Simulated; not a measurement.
**Single-point calculation of SiF$_{3}$**

System: SiF$_{3}$, multiplicity 2.
Method: wB97M-V/def2-TZVPP, UKS.

The geometry was optimised with r2SCAN/def2-SVP.

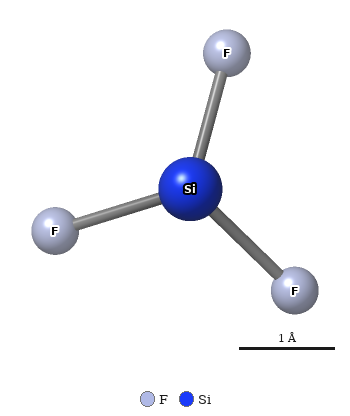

The input geometry (ball-and-stick view, seen on its broad side). Bond lengths as drawn: F–Si 1.61 Å.

### Input file
```yaml
crystal:
  periodic: [false, false, false]
  atoms:
    - {symbol: F, position_ang: [-0.452569, -0.083745, 1.521627]}
    - {symbol: Si, position_ang: [0.061218, 0.002558, -0.002637]}
    - {symbol: F, position_ang: [-0.605660, 1.307800, -0.670832]}
    - {symbol: F, position_ang: [-0.502389, -1.289013, -0.783058]}
basis:
  gaussian:
    orbitals: def2-TZVPP
magnetization:
  spin_polarized: true
  initial_magnetization: 1
hamiltonian:
  xc: {name: wB97M-V}
```

Hardware: 1 thread of Arm Neoverse V2, 24 GiB of memory available, shared host.

Run as:
```bash
dft run input.yaml --threads 1 --pin off --max-ram 3480MiB --events-out events.jsonl --progress --plain --runs-dir runs
```

### The program's output
```
Functional definition: wB97M-V
  name "wB97M-V"
  parameter omega = 0.3/bohr
  parameter cx = 0.15
  parameter cx01 = 1.007
  parameter cx10 = 0.259
  parameter css00 = 0.443
  parameter css04 = -1.437
  parameter css10 = -4.535
  parameter css20 = -3.390
  parameter css43 = 4.278
  parameter cos00 = 1.000
  parameter cos10 = 1.358
  parameter cos20 = 2.924
  parameter cos21 = -8.812
  parameter cos60 = -1.390
  parameter cos61 = 9.142
  parameter b = 6.0
  parameter c = 0.01
  gx(w, u) = 1 - cx + cx01*u + cx10*w
  gss(w, u) = css00 + css04*u^4 + css10*w + css20*w^2 + css43*w^4*u^3
  gos(w, u) = cos00 + cos10*w + (cos20 + cos21*u)*w^2 + (cos60 + cos61*u)*w^6
  exchange = spin_sum(e_x_unif_sr(omega)*gx(b97_w, b97_u_x)) + cx*exact_x_sr(omega) + exact_x_lr(omega)
  correlation = spin_sum(e_c_pw_mod_same_spin*gss(b97_w, b97_u_same))
      + integral(e_c_pw_mod_opposite_spin*gos(b97_w_opposite, b97_u_opposite)) + vv10(b, c)
759 factors; their error is unknown
133 factors; integrals over basis functions are off by at most 6.1e-6 eV
mean field evaluation 1: about -16029.8507 eV, gradient 3.5e1 eV
mean field evaluation 2: about -16029.0930 eV, gradient 4.3e1 eV
mean field evaluation 4: about -16033.6461 eV, gradient 4.3e-1 eV
mean field evaluation 8: about -16033.6763 eV, gradient 7.6e-2 eV
mean field evaluation 16: about -16033.6763 eV, gradient 3.4e-5 eV
mean field -16033.67627283 eV, -589.2267350105 hartree, gradient 3.4e-5 eV, S^2 0.750847; 0 other end points of the search recorded, 0 dependent functions left out
reference -16033.67630577 eV, -589.2267362209 hartree; 21, 20 occupied and 114, 115 virtual orbitals, 759 factors
Total energy: -16033.67630577 eV, -589.2267362209 hartree
```

### Results in brief

| quantity | value |
| --- | --- |
| outcome | converged |
| total energy | −589.226736 hartree |
| basis functions | 135 |
| ⟨S²⟩ | 0.751 |
| SCF solution under orbital rotations | stable |
| wall time | 16 s |
| peak memory | 0.39 GiB |
